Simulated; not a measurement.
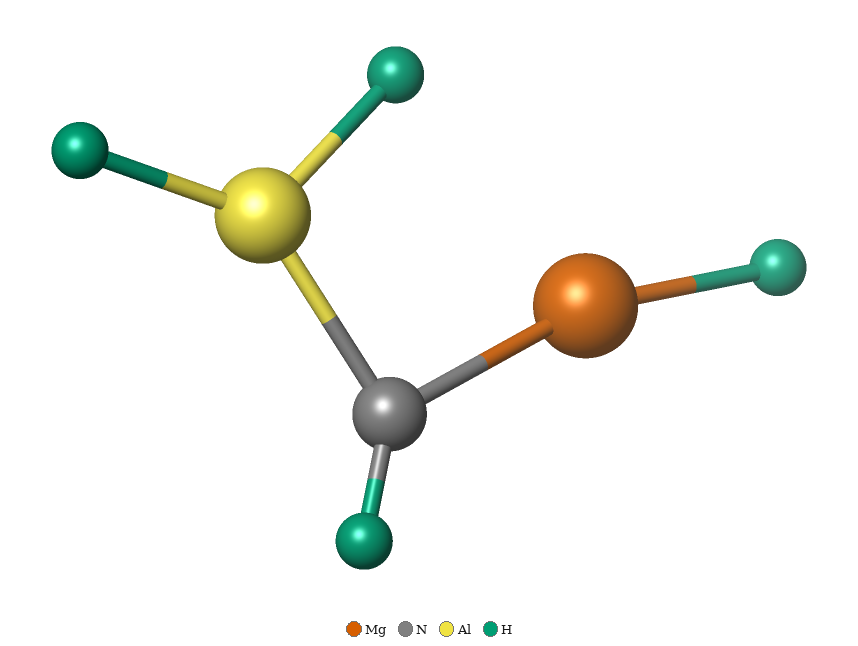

Computed geometry: PBE0-D4/def2-TZVP optimisation. No frequency run is at hand to confirm it as a minimum. Properties computed with RKS r2SCAN-D4/def2-TZVPP.

Computed properties:

The species is AlH4MgN.
- dispersion correction: −2.8 kJ/mol

Run time: the r2SCAN-D4/def2-TZVPP run behind this (7 atoms in its input) needed 3.7 s of wall time on 2 threads of Arm Neoverse V1. The host was shared, and the program was a development build.
